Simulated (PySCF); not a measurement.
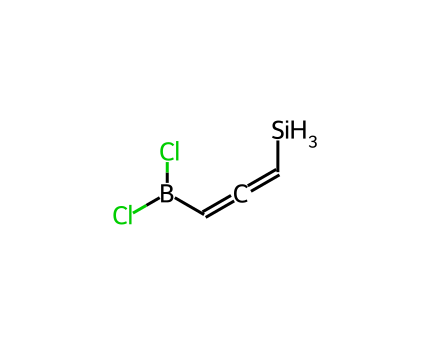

The geometry was computed by an optimisation with GFN2-xTB. No frequency run is at hand to confirm it as a minimum. Properties computed with PBE0/def2-SVPD, gas phase (PySCF 2.14.0). Excitations: vertical, linear response.

What does the calculation give?

The species is C3H5BCl2Si (`[SiH3]C=C=CB(Cl)Cl`).
- dipole moment: 2.45 D
- HOMO energy (Kohn–Sham orbital): −8.02 eV
- LUMO energy (Kohn–Sham orbital): −1.97 eV
- HOMO–LUMO gap: 6.05 eV
- mean static polarisability: 111.2 bohr³
- lowest vertical singlet excitation: 4.68 eV
- its oscillator strength: 0.001
- brightest of the 8 lowest singlets: 6.98 eV
- its oscillator strength: 0.51

The geometry is semi-empirical. Around B, Si such bond lengths and angles can be off by a tenth of an ångström or more and by several degrees, and values that hang on the shape move with them.

The TDDFT PBE0/def2-SVPD run behind this (12 atoms in its input) needed 32 s on one thread of Arm Neoverse V1, with a peak memory of 0.8 GiB. The host was shared with other jobs, which can slow a run.
